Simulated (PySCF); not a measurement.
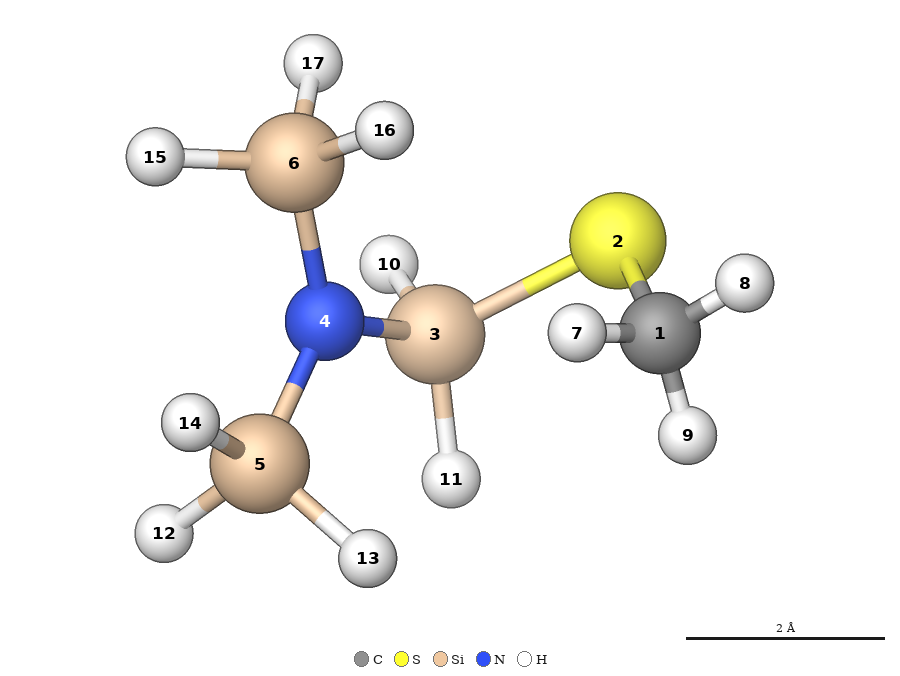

The geometry was computed by an optimisation with PBE0-D3(BJ)/def2-SVP. No frequency run is at hand to confirm it as a minimum.

What are the angles C1–S2–Si3, S2–Si3–N4, S2–Si3–H10, S2–Si3–H11, Si3–N4–Si5, Si3–N4–Si6, N4–Si3–H11, N4–Si5–H12, N4–Si5–H13, N4–Si6–H16, N4–Si6–H17, Si5–N4–Si6?

| angle | degrees |
| --- | --- |
| C1–S2–Si3 | 99.4 |
| S2–Si3–N4 | 110.1 |
| S2–Si3–H10 | 104.4 |
| S2–Si3–H11 | 112.4 |
| Si3–N4–Si5 | 120.3 |
| Si3–N4–Si6 | 117.9 |
| N4–Si3–H11 | 106.3 |
| N4–Si5–H12 | 112.1 |
| N4–Si5–H13 | 110.7 |
| N4–Si6–H16 | 112.1 |
| N4–Si6–H17 | 108.6 |
| Si5–N4–Si6 | 121.6 |

The PBE0-D3(BJ)/def2-SVP geometry optimisation behind this (17 atoms in its input) took 4.9 min of wall time on one thread (processor not recorded).
